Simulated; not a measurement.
## 2H-CrOSe monolayer in a perpendicular field

Aim: how the 2H-CrOSe monolayer screens a field along its normal, and what the field does to its bands. A positive field points along +c.

Main program and level: unnamed code; plane-wave DFT, PBE-D3(BJ), built-in PAW.

## Step 1: Set-up

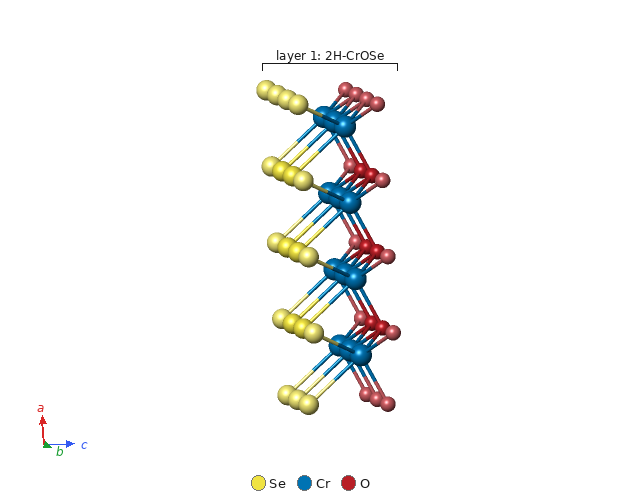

The starting structure, seen from the side, with the c axis across the page (selenium yellow, chromium blue, oxygen red). 3×2×1 cells are drawn. Some periodic images of atoms are drawn too.

The cell holds 3 atoms: 1 Se, 1 Cr and 1 O. Cell: a = 2.927 Å, b = 2.927 Å, c = 36.437 Å, α = 90.0°, β = 90.0°, γ = 120.0°. Vacuum lies along c.

## Step 2: Relaxation

The starting cell is a guess, so the in-plane lattice and the atoms are relaxed first, with the slab cut off from its images along the normal.

The input, input.yaml:

```yaml
crystal:
  lattice:
    - [2.926782, 0.0, 0.0]
    - [-1.463391, 2.5346675633, 0.0]
    - [0.0, 0.0, 36.4374756385]
  atoms:
    - { symbol: Se, position: [0.3333333333, 0.6666666667, 0.4624359867] }
    - { symbol: Cr, position: [0.0, 0.0, 0.511915582] }
    - { symbol: O, position: [0.3333333333, 0.6666666667, 0.5375640133] }
  periodic: [true, true, false]
kpoints:
  mp_grid: { grid: [12, 12, 1] }
hamiltonian:
  xc: pbe
  dispersion: d3bj
scf:
  occupations: { method: fermi_dirac, width: 0.05 }
  convergence: { dr2_threshold: 1.0e-09 }
relax:
  f_tol: 0.004
  max_steps: 90
  cell: {}
output:
  write_potential: true
  write_density: true
  volumetric_format: npy
```

Started as:

```sh
dft run input.yaml --threads 2 --pin off --max-ram 3072MiB --backend cpu --events-out ev --progress --plain --runs-dir out
```

Numbers of over 12 decimals in the logs are rounded to 6 here.

Output:

```text
Warning: relax.cell: scf.convergence.dr2_threshold = 1e-9 eV is looser than the 1.84907497891e-10 eV advised for a relaxation that steers and ends on the stress (1e-10 eV for each atom of the cell: 3, times the square of relax.cell.stress_2d_tol = 0.05 N/m over 12.7 Å (the atoms' height at the walk's start and 5 Å past either face), 3.925e-2 GPa, over a crystal's default 0.05). What an SCF threshold leaves in a stress goes as its square root, and in the free energy as the threshold itself, and one threshold admits the most on a small cell: [figures from the program's tests cut] Set scf.convergence.dr2_threshold to 1.84907497891e-10 eV or tighter. [rest of the remark cut]
Engine: dft, x86_64-unknown-linux-gnu
Pseudopotentials: kind: paw
Pseudopotential: Se, paw, valence charge 16, recommended cutoff 420 eV (normal), Se.paw
Pseudopotential: Cr, paw, valence charge 14, recommended cutoff 420 eV (normal), Cr.paw
Pseudopotential: O, paw, valence charge 6, recommended cutoff 420 eV (normal), O.paw
Functional definition: PBE
  parameter kappa = 0.804
  parameter beta = 0.066725
  exchange = pbe_x(kappa = kappa, mu = beta*pi^2/3)
  correlation = pbe_c(beta = beta)
Crystal: 3 atoms, lattice volume = 270.308 Å³
Basis set: ecut = 420 eV, 5221 PW (Γ), exchange–correlation on 40×40×500 points (8 copies of the dense FFT grid, shifted against one another)
Bands: 22, of which v1, the nominal top of the filled ones, is band 18 counted from 1 (17 counted from 0)
Symmetry: 6 space group operations
Space group: P3m1 (ITA 156), of the structure as read, at distance tolerance 6.5e-5 Å
k-points: 19 of 144 (time reversal used)
Non-local potential: Se, projectors of the file, l = 0: 2, l = 1: 2, l = 2: 3, l = 3: 1
Non-local potential: Cr, projectors of the file, l = 0: 3, l = 1: 2, l = 2: 3, l = 3: 1
Non-local potential: O, projectors of the file, l = 0: 2, l = 1: 2, l = 2: 1
PAW form: soft (Blöchl's): semilocal exchange-correlation on the pseudo side does not see the compensation charge
PAW one-centre angular grid: Se, 590 points (default); XC on 64 Gauss nodes
PAW one-centre angular grid: Cr, 590 points (default); XC on 64 Gauss nodes
PAW one-centre angular grid: O, 110 points (default); XC on 64 Gauss nodes
Initial density: superposition of atomic densities (neutral atoms: chi_scale 0, normalization atom), corrected by the library's trained network
Initial wavefunctions: pseudopotential atomic-orbital guess
Functional: x = pbe(κ = 0.804, μ = 0.219515), c = pbe(β = 0.066725)
SCF iter   1: F=—  HF=-9415.118871 eV  |F-HF|=—  |Δ(HF+E_count)|=         —  Δρ=6.97e-3  dr2=3.54e-1  ethr=1.77e-3  ⟨swp⟩=14.1  Hψ=3217  notcnv=0
preconditioner: auto → LDOS  [metal: Δε(μ)=0.066 eV  Ē_g=8.137 eV  σ=0.050 eV  W_gap=0.30  n_scr=22 (ndim 8)  ℏωp=9.6 eV  f_vac=0.828  D(μ)=2.48/eV (n_scr^D=14)  β→1.0]
SCF iter   2: F=—  HF=-9415.107059 eV  |F-HF|=—  |Δ(HF+E_count)|=   1.18e-2  Δρ=5.29e-3  dr2=1.97e-1  ethr=9.83e-4  ⟨swp⟩=3.1  Hψ=783  notcnv=0
SCF iter   3: F=—  HF=-9415.093971 eV  |F-HF|=—  |Δ(HF+E_count)|=   1.31e-2  Δρ=1.06e-3  dr2=4.35e-3  ethr=5.48e-4  ⟨swp⟩=2.8  Hψ=623  notcnv=0
SCF iter   4: F=—  HF=-9415.093351 eV  |F-HF|=—  |Δ(HF+E_count)|=   6.20e-4  Δρ=2.13e-4  dr2=7.77e-5  ethr=1.21e-5  ⟨swp⟩=3.2  Hψ=870  notcnv=0
SCF iter   5: F=—  HF=-9415.093533 eV  |F-HF|=—  |Δ(HF+E_count)|=   1.83e-4  Δρ=6.60e-5  dr2=1.87e-5  ethr=2.16e-7  ⟨swp⟩=3.6  Hψ=991  notcnv=0
SCF iter   6: F=—  HF=-9415.093542 eV  |F-HF|=—  |Δ(HF+E_count)|=   8.81e-6  Δρ=1.90e-5  dr2=4.69e-7  ethr=5.18e-8  ⟨swp⟩=3.2  Hψ=698  notcnv=0
SCF iter   7: F=—  HF=-9415.093521 eV  |F-HF|=—  |Δ(HF+E_count)|=   2.13e-5  Δρ=6.34e-6  dr2=1.10e-7  ethr=1.30e-9  ⟨swp⟩=3.7  Hψ=975  notcnv=0
SCF iter   8: F=—  HF=-9415.093522 eV  |F-HF|=—  |Δ(HF+E_count)|=   5.96e-7  Δρ=1.84e-6  dr2=6.42e-9  ethr=3.04e-10  ⟨swp⟩=2.9  Hψ=706  notcnv=0
SCF iter   9: F=-9415.093522 eV  HF=-9415.093522 eV  |F-HF|=2.63e-8  |Δ(HF+E_count)|=   1.37e-7  Δρ=2.91e-7  dr2=1.22e-10  ethr=2.78e-12  ⟨swp⟩=12.5  Hψ=3329  notcnv=0
SCF 1 converged in 9 iterations: F = -9415.093522 eV  dr2 = 1.22e-10
  greatest PAW one-centre occupation: 1.000 electrons in one spin orbital (limit 2), on the Cr atom at site 1 (counted from 0), in its partial waves of l = 0
relax step   1: F+E_penalty+E_count = -9415.09352173 eV  Δ(F+E_penalty+E_count) = +0.000e0 eV  max|allowed force component| = 7.040e-1 eV/Å  Δτ_max = 0.0000 Å  P = -1.113 N/m  Ω = 270.308 Å³  fix = [c, alpha, beta]  reactions: c -0.000 N/m  (9 SCF iters, accepted)
Crystal: 3 atoms, lattice volume = 268.638 Å³
Basis set: ecut = 420 eV, 5197 PW (Γ), exchange–correlation on 40×40×500 points (8 copies of the dense FFT grid, shifted against one another)
Initial density: handed on by an earlier stage of this run
Initial wavefunctions: those handed on with the density
iter 1 solved again at ethr=3.05e-5 eV; its pass at ethr=3.10e-3 eV (dr2=1.10e-2 eV) is discarded
SCF iter   1: F=—  HF=-9415.116657 eV  |F-HF|=—  |Δ(HF+E_count)|=         —  Δρ=1.42e-3  dr2=1.10e-2  ethr=3.05e-5  ⟨swp⟩=3.1  Hψ=3061  notcnv=0
preconditioner: auto → LDOS  [metal: Δε(μ)=0.034 eV  Ē_g=8.179 eV  σ=0.050 eV  W_gap=0.17  n_scr=22 (ndim 8)  ℏωp=9.6 eV  f_vac=0.829  D(μ)=1.93/eV (n_scr^D=12)  β→1.0]
SCF iter   2: F=—  HF=-9415.116002 eV  |F-HF|=—  |Δ(HF+E_count)|=   6.54e-4  Δρ=1.01e-3  dr2=6.67e-3  ethr=3.05e-5  ⟨swp⟩=2.6  Hψ=744  notcnv=0
SCF iter   3: F=—  HF=-9415.115527 eV  |F-HF|=—  |Δ(HF+E_count)|=   4.75e-4  Δρ=1.46e-4  dr2=8.15e-5  ethr=1.85e-5  ⟨swp⟩=2.4  Hψ=665  notcnv=0
SCF iter   4: F=—  HF=-9415.115554 eV  |F-HF|=—  |Δ(HF+E_count)|=   2.69e-5  Δρ=1.03e-4  dr2=4.43e-5  ethr=2.26e-7  ⟨swp⟩=3.4  Hψ=935  notcnv=0
SCF iter   5: F=—  HF=-9415.115545 eV  |F-HF|=—  |Δ(HF+E_count)|=   9.34e-6  Δρ=2.11e-5  dr2=1.51e-6  ethr=1.23e-7  ⟨swp⟩=2.7  Hψ=639  notcnv=0
SCF iter   6: F=—  HF=-9415.115512 eV  |F-HF|=—  |Δ(HF+E_count)|=   3.30e-5  Δρ=1.07e-5  dr2=3.75e-7  ethr=4.18e-9  ⟨swp⟩=3.4  Hψ=775  notcnv=0
SCF iter   7: F=—  HF=-9415.115512 eV  |F-HF|=—  |Δ(HF+E_count)|=   4.38e-8  Δρ=3.81e-6  dr2=3.70e-8  ethr=1.04e-9  ⟨swp⟩=2.4  Hψ=646  notcnv=0
SCF iter   8: F=—  HF=-9415.115512 eV  |F-HF|=—  |Δ(HF+E_count)|=   1.57e-7  Δρ=8.90e-7  dr2=1.53e-9  ethr=1.03e-10  ⟨swp⟩=3.3  Hψ=789  notcnv=0
SCF iter   9: F=-9415.115512 eV  HF=-9415.115512 eV  |F-HF|=2.84e-8  |Δ(HF+E_count)|=   1.23e-7  Δρ=2.61e-7  dr2=7.20e-11  ethr=2.78e-12  ⟨swp⟩=11.9  Hψ=3250  notcnv=0
SCF 2 converged in 9 iterations: F = -9415.115512 eV  dr2 = 7.20e-11
relax step   2: F+E_penalty+E_count = -9415.11551226 eV  Δ(F+E_penalty+E_count) = -2.199e-2 eV  max|allowed force component| = 4.797e-1 eV/Å  Δτ_max = 0.0250 Å  P = -0.114 N/m  Ω = 268.638 Å³  energy of the carried Pulay correction = +5.278e-4 eV  fix = [c, alpha, beta]  reactions: c -0.000 N/m  (9 SCF iters, accepted)
Crystal: 3 atoms, lattice volume = 266.339 Å³
Basis set: ecut = 420 eV, 5185 PW (Γ), exchange–correlation on 40×40×500 points (8 copies of the dense FFT grid, shifted against one another)
iter 1 solved again at ethr=4.46e-5 eV; its pass at ethr=3.10e-3 eV (dr2=1.60e-2 eV) is discarded
SCF iter   1: F=—  HF=-9415.126833 eV  |F-HF|=—  |Δ(HF+E_count)|=         —  Δρ=1.84e-3  dr2=1.61e-2  ethr=4.46e-5  ⟨swp⟩=2.2  Hψ=3251  notcnv=0
preconditioner: auto → LDOS  [metal: Δε(μ)=0.084 eV  Ē_g=8.214 eV  σ=0.050 eV  W_gap=0.40  n_scr=22 (ndim 8)  ℏωp=9.7 eV  f_vac=0.829  D(μ)=1.44/eV (n_scr^D=10)  β→1.0]
SCF iter   2: F=—  HF=-9415.126530 eV  |F-HF|=—  |Δ(HF+E_count)|=   3.02e-4  Δρ=1.91e-3  dr2=1.83e-2  ethr=4.46e-5  ⟨swp⟩=2.4  Hψ=769  notcnv=0
SCF iter   3: F=—  HF=-9415.124336 eV  |F-HF|=—  |Δ(HF+E_count)|=   2.19e-3  Δρ=3.90e-4  dr2=4.01e-4  ethr=4.46e-5  ⟨swp⟩=2.8  Hψ=740  notcnv=0
SCF iter   4: F=—  HF=-9415.124276 eV  |F-HF|=—  |Δ(HF+E_count)|=   6.02e-5  Δρ=1.19e-4  dr2=1.01e-4  ethr=1.11e-6  ⟨swp⟩=3.3  Hψ=782  notcnv=0
SCF iter   5: F=—  HF=-9415.124284 eV  |F-HF|=—  |Δ(HF+E_count)|=   8.24e-6  Δρ=4.12e-5  dr2=7.81e-6  ethr=2.80e-7  ⟨swp⟩=2.6  Hψ=590  notcnv=0
SCF iter   6: F=—  HF=-9415.124296 eV  |F-HF|=—  |Δ(HF+E_count)|=   1.16e-5  Δρ=1.68e-5  dr2=7.31e-7  ethr=2.17e-8  ⟨swp⟩=3.1  Hψ=763  notcnv=0
SCF iter   7: F=—  HF=-9415.124254 eV  |F-HF|=—  |Δ(HF+E_count)|=   4.12e-5  Δρ=6.29e-6  dr2=1.30e-7  ethr=2.03e-9  ⟨swp⟩=3.2  Hψ=814  notcnv=0
SCF iter   8: F=—  HF=-9415.124255 eV  |F-HF|=—  |Δ(HF+E_count)|=   7.25e-8  Δρ=1.63e-6  dr2=7.83e-9  ethr=3.60e-10  ⟨swp⟩=3.0  Hψ=709  notcnv=0
SCF iter   9: F=-9415.124255 eV  HF=-9415.124255 eV  |F-HF|=5.06e-8  |Δ(HF+E_count)|=   3.50e-8  Δρ=4.24e-7  dr2=2.95e-10  ethr=2.78e-12  ⟨swp⟩=12.7  Hψ=3465  notcnv=0
SCF 3 converged in 9 iterations: F = -9415.124255 eV  dr2 = 2.95e-10
relax step   3: F+E_penalty+E_count = -9415.12425460 eV  Δ(F+E_penalty+E_count) = -8.742e-3 eV  max|allowed force component| = 1.081e-1 eV/Å  Δτ_max = 0.0232 Å  P = +0.618 N/m  Ω = 266.339 Å³  energy of the carried Pulay correction = +1.259e-3 eV  fix = [c, alpha, beta]  reactions: c +0.000 N/m  (9 SCF iters, accepted)
[...]
relax step   4: F+E_penalty+E_count = -9415.12482655 eV  Δ(F+E_penalty+E_count) = -5.719e-4 eV  max|allowed force component| = 1.166e-2 eV/Å  Δτ_max = 0.0043 Å  P = -0.040 N/m  Ω = 267.514 Å³  energy of the carried Pulay correction = +8.845e-4 eV  fix = [c, alpha, beta]  reactions: c -0.000 N/m  (8 SCF iters, accepted)
[...]
relax step   5: F+E_penalty+E_count = -9415.12484678 eV  Δ(F+E_penalty+E_count) = -2.023e-5 eV  max|allowed force component| = 1.863e-4 eV/Å  Δτ_max = 0.0006 Å  P = -0.002 N/m  Ω = 267.477 Å³  energy of the carried Pulay correction = +8.966e-4 eV  fix = [c, alpha, beta]  reactions: c -0.000 N/m  (6 SCF iters, accepted)
Initial wavefunctions: pseudopotential atomic-orbital guess (no wavefunctions were taken with the density)
iter 1 solved again at ethr=2.55e-7 eV; its pass at ethr=3.10e-3 eV (dr2=9.18e-5 eV) is discarded
SCF iter   1: F=—  HF=-9415.124020 eV  |F-HF|=—  |Δ(HF+E_count)|=         —  Δρ=2.60e-5  dr2=3.33e-7  ethr=2.55e-7  ⟨swp⟩=5.8  Hψ=4935  notcnv=0
SCF iter   2: F=—  HF=-9415.123991 eV  |F-HF|=—  |Δ(HF+E_count)|=   2.93e-5  Δρ=1.76e-5  dr2=8.10e-7  ethr=9.26e-10  ⟨swp⟩=4.3  Hψ=1148  notcnv=0
SCF iter   3: F=—  HF=-9415.123990 eV  |F-HF|=—  |Δ(HF+E_count)|=   8.89e-8  Δρ=4.00e-6  dr2=6.37e-8  ethr=9.26e-10  ⟨swp⟩=2.9  Hψ=668  notcnv=0
SCF iter   4: F=—  HF=-9415.123991 eV  |F-HF|=—  |Δ(HF+E_count)|=   2.29e-7  Δρ=7.20e-7  dr2=2.28e-9  ethr=1.77e-10  ⟨swp⟩=2.9  Hψ=669  notcnv=0
SCF iter   5: F=-9415.123991 eV  HF=-9415.123991 eV  |F-HF|=7.31e-9  |Δ(HF+E_count)|=   2.41e-8  Δρ=1.27e-7  dr2=5.46e-11  ethr=2.78e-12  ⟨swp⟩=15.6  Hψ=3572  notcnv=0
SCF 6 converged in 5 iterations: F = -9415.123991 eV  dr2 = 5.46e-11
relax step   6: F+E_penalty+E_count = -9415.12399070 eV  Δ(F+E_penalty+E_count) = +8.561e-4 eV  max|allowed force component| = 2.383e-4 eV/Å  Δτ_max = 0.0000 Å  P = -0.024 N/m  Ω = 267.477 Å³  fix = [c, alpha, beta]  reactions: c -0.000 N/m  stress off target by 2.45e-2 N/m on what of the cell is left free  SCF on the basis re-selected at this cell (its energy is not comparable with the rows above)  (5 SCF iters)
basis re-selected at this cell: Δ(F+E_penalty+E_count) = +8.561e-4 eV, ΔP = -0.023 N/m vs the last step (what re-selecting the basis moved, of the pressure what is left beyond the Pulay correction that the steps carried, after the strain that the cell walked since its last selection, with what the two solves' SCF thresholds leave and, on support functions, any second-order correction that the steps lacked; it is no m [...]
WARN: The output density's exchange-correlation potential varies sharply where the density is thin. Do not read a vacuum level from v_tot or v_xc, or from such a field of the output density. On a cell that repeats whose density bears no net charge and no dipole along the vacuum's axis use v_es (v_loc + v_h of the components); under efield.dipole_correction with no amplitude use v_es + v_field, which holds any externa [...]
SCF converged after 5 iterations
Free energy (F): -9415.123991 eV
Harris-Foulkes:  -9415.123991 eV  (|F-HF|=7.31e-9)
Internal energy: -9415.111619 eV  (E = F + TS)
E sigma→0 (E₀):  -9415.117805 eV
Entropy (-TS):   -0.012372 eV (-4.124 meV/atom)
Fermi energy:    -5.189399 eV
--- Per-component energies (eV) ---
  E_band       = -1206.245430
  E_kinetic    = 636.510050
  E_local      = -128133.613497  (includes V_loc(G=0)·N_el)
  E_nonlocal   = -469.563242
  E_hartree    = 63592.639245
  E_xc         = -318.194524
  E_vxc        = -371.225962  (∫ρ·V_xc dr)
  E_paw        = -3262.743274  (= ΣΔE_a)
  E_vpaw       = -53.633354  (= ΣTr[D̂ρ^β])
  E_aug_tail   = 0.002292  (compensation charges beyond the density's cutoff)
  E_ewald      = 58540.494597
  E_disp       = -0.643266  (pairwise vdW)
  E_smearing   = -0.012372  (= −TS)
  E_closure    = -0.000000  (closes the sum)
  Σ components = -9415.123991   (vs F -9415.123991, Δ=0.00e0)
--- Forces (eV/Å), atoms counted from 1 ---
  atom   1  Se     0.00000000    -0.00000000    -0.00023738
  atom   2  Cr    -0.00000000     0.00000000     0.00009985
  atom   3  O      0.00000000    -0.00000000     0.00014035
  max |Σ_I F_I| component: 2.83e-6 eV/Å
--- 2D stress c σ (N/m, compression-positive) ---
       -0.024467       0.000000      -0.000000
       -0.000000      -0.024467      -0.000000
       -0.000000      -0.000000      -0.000000
  P = ½ c Tr σ = -0.0245 N/m
--- Band table (eV; the first three rows and the last of 19) ---
  k-point 0: bands = [... 14 lower, -9.2076, -6.5841, -6.5841, -4.9719, -3.5989, -3.5989, -2.1247, -2.1247]
  k-point 1: bands = [... 14 lower, -9.0640, -6.7880, -6.6594, -5.0801, -3.6634, -3.5728, -2.8473, -2.2923]
  k-point 2: bands = [... 14 lower, -8.7879, -7.5471, -6.8191, -5.4404, -4.1558, -3.6177, -3.5383, -2.5880]
  k-point 18: bands = [... 14 lower, -10.0375, -9.5997, -7.7824, -6.3782, -5.2385, -4.1299, -3.6795, -3.0388]
  the weakly bound empty levels are not read free of the cell's end (no_gap_told)
--- Relaxed structure (5 steps of the walk, 5 accepted, 1 SCFs on fresh bases) ---
  F+E_penalty+E_count = -9415.12399070 eV   max|allowed force component| = 2.383e-4 eV/Å   (the final SCF, on the basis selected at the relaxed cell)
  cell:  # Å, volume = 267.4765 Å³
    - [2.911410, 0, 0]
    - [-1.455705, 2.521355, 0]
    - [0, 0, 36.4374756385]
  atoms:
    - { symbol: Se, position: [0.333333, 0.666667, 0.463361] }
    - { symbol: Cr, position: [-1.5770667009065215e-18, -3.700743415524894e-17, 0.510775] }
    - { symbol: O, position: [0.333333, 0.666667, 0.537780] }
```

It took 20 s on 2 threads of AMD EPYC 9R14 (Zen 4), shared host; peak memory 0.6 GiB; 39 s of CPU time.

This run has no spin polarisation, although Cr can carry a moment.

The steps of the relaxation:

```csv
step,energy less that of the first step (eV),largest force component (eV/Å),volume (Å³)
1,0.0000,0.7040,270.31
2,-0.0220,0.4797,268.64
3,-0.0307,0.1081,266.34
4,-0.0313,0.0117,267.51
5,-0.0313,0.0002,267.48
6*,-0.0305,0.0002,267.48
```

Relaxation steps marked * repeat the geometry before them on a plane-wave basis chosen anew for their cell, so energy and pressure can jump there.

The run keeps the 6 symmetry operations that it works with, so distortions that break them were not tested.

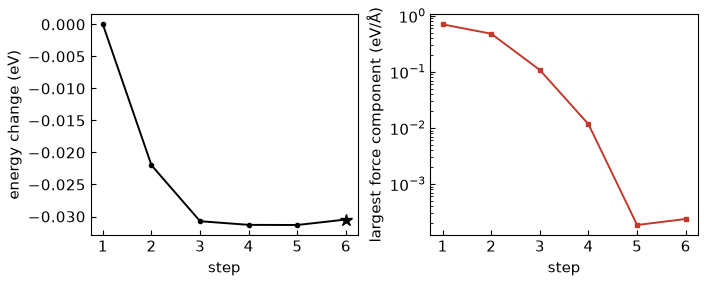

Energy and largest force along the relaxation. Stars mark steps on a basis chosen anew.

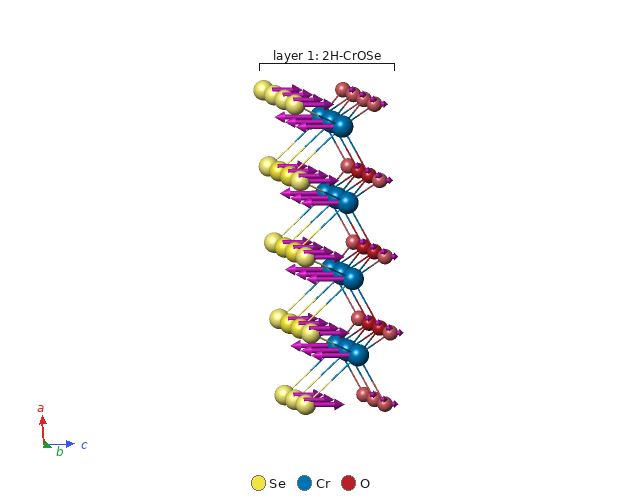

Displacements in the relaxation, exaggerated, measured against the changing cell; the longest in the cell stands for 0.04 Å. 3×2×1 cells are drawn. Some periodic images of atoms are drawn too.

```
cell as run  before  after  change
      a (Å)   2.927  2.911  -0.5 %
      b (Å)   2.927  2.911  -0.5 %
```

The atoms that moved most (Å, along periodic axes as changes of fractional coordinates times the final cell, across vacuum about the mean position):

```csv
atom,dx,dy,dz,length
Cr2,0.000,0.000,-0.042,0.042
Se1,0.000,0.000,0.034,0.034
O3,0.000,0.000,0.008,0.008
```

The relaxed structure:

```
Se Cr O
1.0
     2.91141    0.00000    0.00000
    -1.45571    2.52136    0.00000
     0.00000    0.00000   36.43748
Se Cr O
1 1 1
Direct
  0.33333 0.66667 0.46336
  0.00000 0.00000 0.51077
  0.33333 0.66667 0.53778
```

Numbers from this step:

```
energy at zero smearing : -9415.1178 eV
```

The lattice constant a goes from 2.927 to 2.911 Å.

(Continued in part 2 of 2.)

[Logs are printed without paths, hosts, clocks, repeated set-up lines and the standing remarks that a program may print on its own settings, such as how far it seeks lower states.]

[Hosts, paths, dates, database ids (printed as entryN), source tags and the programs' standing remarks are cut or masked in the printed files.]

[Maps of the electrostatic potential energy from the program leave out the sawtooth potential of an applied field or a dipole correction, so their vacuum need not be flat; planar profiles and work functions include it.]
